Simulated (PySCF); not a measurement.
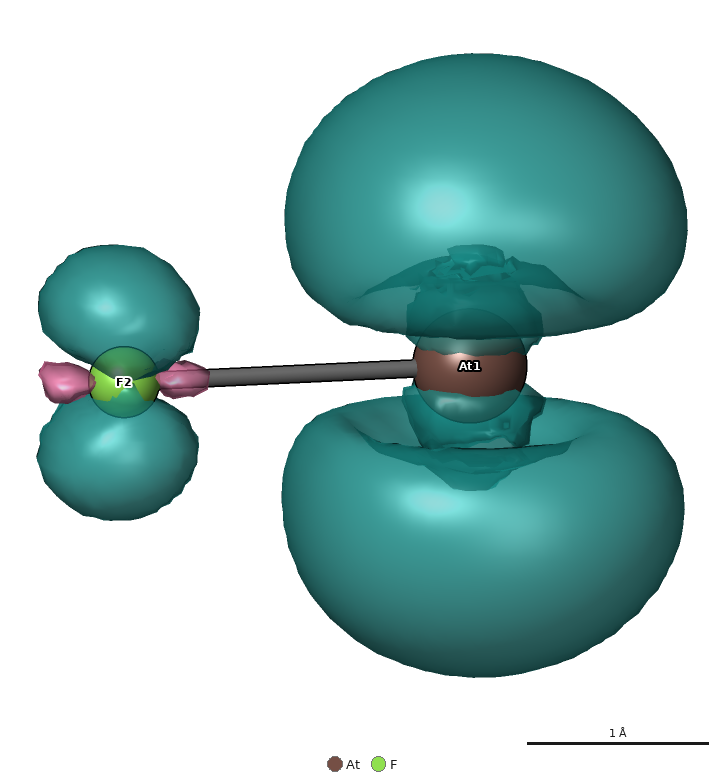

Figure 1: AtF (charge +1, doublet). Isosurfaces of the spin density at +0.03 (teal) and −0.03 e/Å³ (pink), seen from one side.

Core potentials replace the inner electrons of At.

Theory: PBE0/def2-SVP, non-relativistic Hamiltonian with scalar-relativistic core potentials where named, at a bond length of 1.985 Å (PySCF).

```
atom   x (Å)   y (Å)    z (Å)
  At  0.0000  0.0000  -0.1647
   F  0.0000  0.0000   1.8203
```

Question: Describe the spin distribution.

Answer: The unpaired spin (1 electron) lies mostly on At1 (about 0.9) and F2 (about 0.1), in electrons by Hirshfeld's partition.
